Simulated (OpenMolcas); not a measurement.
**ACPF/MINI (electric field -0.002 a.u., field axis z) run of C8H9F5O2 (SMILES C=C(C)CCOC(=O)C(F)(F)C(F)(F)F)**

Aim: the energy change on altering one bond length of C8H9F5O2 at ACPF/MINI (electric field -0.002 a.u., field axis z), from 2 runs. 

Program for the calculation: OpenMolcas 26.06.

2 further runs of the same task are left out: 2 set aside as unsound or not needed.

**1. The molecule**

C8H9F5O2: 24 atoms, total charge 0, spin state singlet. SMILES: `C=C(C)CCOC(=O)C(F)(F)C(F)(F)F`. The coordinates come from a GFN2-xTB relaxation. This is one conformer, not always the lowest.

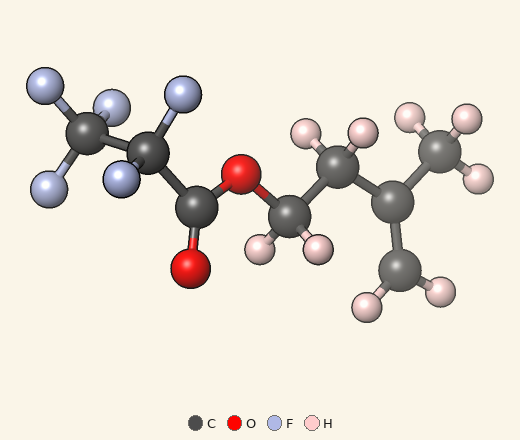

The structure, seen from a chosen angle (carbon dark grey, oxygen red, fluorine light blue, hydrogen pink).

**2. The energy at ACPF/MINI (electric field -0.002 a.u., field axis z)**

Contents of calc.inp:

```
* C8H9F5O2 ACPF
>>> EXPORT MOLCAS_PRINT=2

&GATEWAY
  BasLib=$CurrDir
  Coord
  24
  angstrom
  C       -3.036150      -1.309680       0.245600
  C       -2.695990      -0.044430       0.065070
  C       -3.713040       1.057310       0.042630
  C       -1.284610       0.442300      -0.136110
  C       -0.227240      -0.648540      -0.144180
  O        1.046550      -0.008370      -0.356460
  C        2.091010      -0.789100      -0.452520
  O        2.133990      -1.979190      -0.381710
  C        3.369750       0.087810      -0.643810
  F        4.341710      -0.612730      -1.255690
  F        3.114250       1.168420      -1.411590
  C        3.888340       0.571670       0.736000
  F        4.954750       1.354440       0.627810
  F        2.939740       1.261890       1.373220
  F        4.213940      -0.463820       1.506750
  H       -4.066110      -1.590610       0.383780
  H       -2.325630      -2.115950       0.264640
  H       -3.688070       1.576390      -0.914550
  H       -3.496710       1.788490       0.820190
  H       -4.713600       0.666200       0.200420
  H       -1.038410       1.156420       0.654420
  H       -1.228360       0.985410      -1.083380
  H       -0.391980      -1.370300      -0.949470
  H       -0.188140      -1.184020       0.808930
  Basis=MINI
  Group=NoSym

&SEWARD

&FFPT
  Dipole
  Z 0.002

&SCF
  PrOrbitals=1 2

&MOTRA
  Frozen=15

&GUGA
  Electrons=88
  Spin=1
  Inactive=44
  Active=0
  CIAll=1

&CPF
  ACPF
```

The basis set MINI is read from a file made from the Basis Set Exchange's data (not shown).

Launch:

```
$ export MOLCAS_MEM=2480
$ pymolcas calc.inp > calc.log
```

What it wrote, cut to the lines that bear on the results:

```text
--- Start Module: gateway ---
[...]
--- Stop Module: gateway /rc=_RC_ALL_IS_WELL_ ---
[...]
      Basis functions           84
[...]
       Convergence after  14 Iterations
[...]
::    Total SCF energy                               -948.2126785190
[...]
      Total spin, S                                     0.0000000000
[...]
      *** WARNING: Default frozen orbitals is overwritten by user input.
      *** Default values:  15
[...]
--- Start Module: guga ---
[...]
--- Stop Module: guga /rc=_RC_ALL_IS_WELL_ ---
[...]
--- Start Module: cpf ---
[...]
      Active orbitals                            0       0
[...]
      Spin quantum number                      0.0
[...]
     FINAL ACPF ENERGY        -948.89294266
     FINAL CORRELATION ENERGY   -0.68026414  REFERENCE ENERGY    -948.21267852
[...]
      Title:  ACPF natural orbitals
[...]
      Total electronic charge=  118.000000
      Total            charge=    0.000000
[...]
      Dipole Moment (debye):
      Origin of the operator (angstrom)=    1.6460    0.0516    0.0039
                   X= -2.8025E+00               Y=  4.6750E-01               Z= -1.2562E-01           Total=  2.8440E+00
      Quadrupole Moment (debye*angstrom):
[...]
--- Stop Module: cpf /rc=_RC_ALL_IS_WELL_ ---
[...]
```

Run time: 1.7 min. Hardware: 1 thread of Arm Neoverse V1, shared host; peak memory 0.58 GiB.

**3. The distorted shape at the same level**

Contents of calc.inp:

```
&GATEWAY
  BASLIB
  $CurrDir
  COORD
  24
  angstrom
  C       -2.908777      -1.245666       0.224373
  C       -2.568617       0.019584       0.043843
  C       -3.585667       1.121324       0.021403
  C       -1.157237       0.506314      -0.157337
  C       -0.099867      -0.584526      -0.165407
  O        1.046550      -0.008370      -0.356460
  C        2.091010      -0.789100      -0.452520
  O        2.133990      -1.979190      -0.381710
  C        3.369750       0.087810      -0.643810
  F        4.341710      -0.612730      -1.255690
  F        3.114250       1.168420      -1.411590
  C        3.888340       0.571670       0.736000
  F        4.954750       1.354440       0.627810
  F        2.939740       1.261890       1.373220
  F        4.213940      -0.463820       1.506750
  H       -3.938737      -1.526596       0.362553
  H       -2.198257      -2.051936       0.243413
  H       -3.560697       1.640404      -0.935777
  H       -3.369337       1.852504       0.798963
  H       -4.586227       0.730214       0.179193
  H       -0.911037       1.220434       0.633193
  H       -1.100987       1.049424      -1.104607
  H       -0.264607      -1.306286      -0.970697
  H       -0.060767      -1.120006       0.787703
  BASIS
  MINI
  GROUP
  NoSym

&SEWARD

&FFPT
  DIPOLE
  Z 0.002

&SCF
  PRORBITALS
  1 2

&MOTRA
  FROZEN
  15

&GUGA
  ELECTRONS
  88
  SPIN
  1
  INACTIVE
  44
  ACTIVE
  0
  CIALL
  1

&CPF
  ACPF
```

The basis set MINI is read from a file made from the Basis Set Exchange's data (not shown).

Launch:

```
$ export MOLCAS_MEM=2480
$ pymolcas calc.inp > calc.log
```

What it wrote, cut to the lines that bear on the results:

```text
--- Start Module: gateway ---
[...]
--- Stop Module: gateway /rc=_RC_ALL_IS_WELL_ ---
[...]
      Basis functions           84
[...]
       Convergence after  14 Iterations
[...]
::    Total SCF energy                               -948.1760897866
[...]
      Total spin, S                                     0.0000000000
[...]
      *** WARNING: Default frozen orbitals is overwritten by user input.
      *** Default values:  15
[...]
--- Start Module: guga ---
[...]
--- Stop Module: guga /rc=_RC_ALL_IS_WELL_ ---
[...]
--- Start Module: cpf ---
[...]
      Active orbitals                            0       0
[...]
      Spin quantum number                      0.0
[...]
     FINAL ACPF ENERGY        -948.85097862
     FINAL CORRELATION ENERGY   -0.67488883  REFERENCE ENERGY    -948.17608979
[...]
      Title:  ACPF natural orbitals
[...]
      Total electronic charge=  118.000000
      Total            charge=    0.000000
[...]
      Dipole Moment (debye):
      Origin of the operator (angstrom)=    1.6840    0.0707   -0.0024
                   X= -2.2798E+00               Y=  5.1723E-01               Z= -1.9454E-01           Total=  2.3458E+00
      Quadrupole Moment (debye*angstrom):
[...]
--- Stop Module: cpf /rc=_RC_ALL_IS_WELL_ ---
[...]
```

Run time: 93 s. Hardware: 1 thread of Arm Neoverse V1, shared host; peak memory 0.58 GiB.

**4. Summary of results**

Level: ACPF/MINI (electric field -0.002 a.u., field axis z), 15 core orbitals frozen.

| quantity | value |
| --- | --- |
| first shape: total energy | -948.89294 Eh |
| first shape: dipole moment (mean-field density) | 2.97 D |
| first shape: HOMO–LUMO gap (Hartree–Fock orbitals) | 14.98 eV |
| first shape: correlation energy (15 core orbitals frozen) | -680.3 mEh |
| distorted shape: total energy | -948.85098 Eh |
| distorted shape: dipole moment (mean-field density) | 2.43 D |
| distorted shape: HOMO–LUMO gap (Hartree–Fock orbitals) | 14.59 eV |
| distorted shape: correlation energy (15 core orbitals frozen) | -674.9 mEh |
| energy change with the C5–O6 bond shortened from 1.441 to 1.297 Å | 1.142 eV |

With the C5–O6 bond shortened from 1.441 to 1.297 Å the energy rises by 1.14 eV (26 kcal/mol). The first shape isn't relaxed at this level, so the change isn't measured from a minimum. The minimal basis adds a large error of its own. Mulliken charges (first shape) of the mean-field density run from -0.66 on C3 to +0.83 on C12. Mulliken charges (distorted shape) of the mean-field density run from -0.66 on C3 to +0.83 on C12.
